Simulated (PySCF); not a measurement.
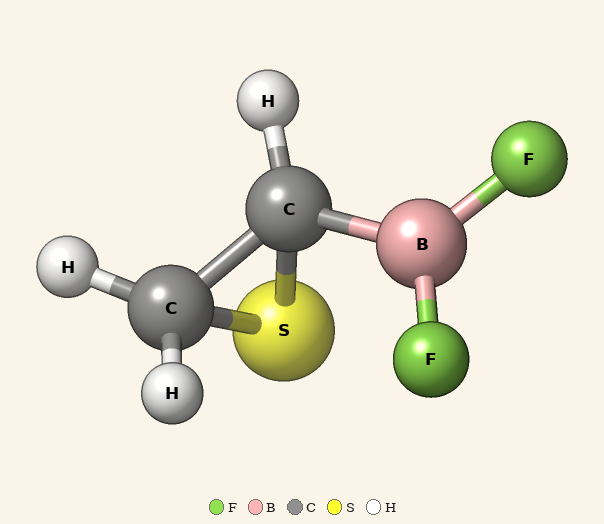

Figure made from data computed with PySCF.

Ball-and-stick drawing of a structure.

Identify the structure.

It has 9 atoms: 2 carbon, 3 hydrogen, 1 boron, 2 fluorine and 1 sulfur (C2H3BF2S). As SMILES it reads `FB(F)[C@@H]1CS1`. Independent rings (smallest set): 1 of 3 members. Among its groups: thioether. This geometry has C1 symmetry. Coordination, clear cases only: 1 B trigonal planar.

Cost: the PBE0-D3(BJ)/def2-SVP geometry optimisation behind this (9 atoms in its input) took 28 s on one thread (processor not recorded).
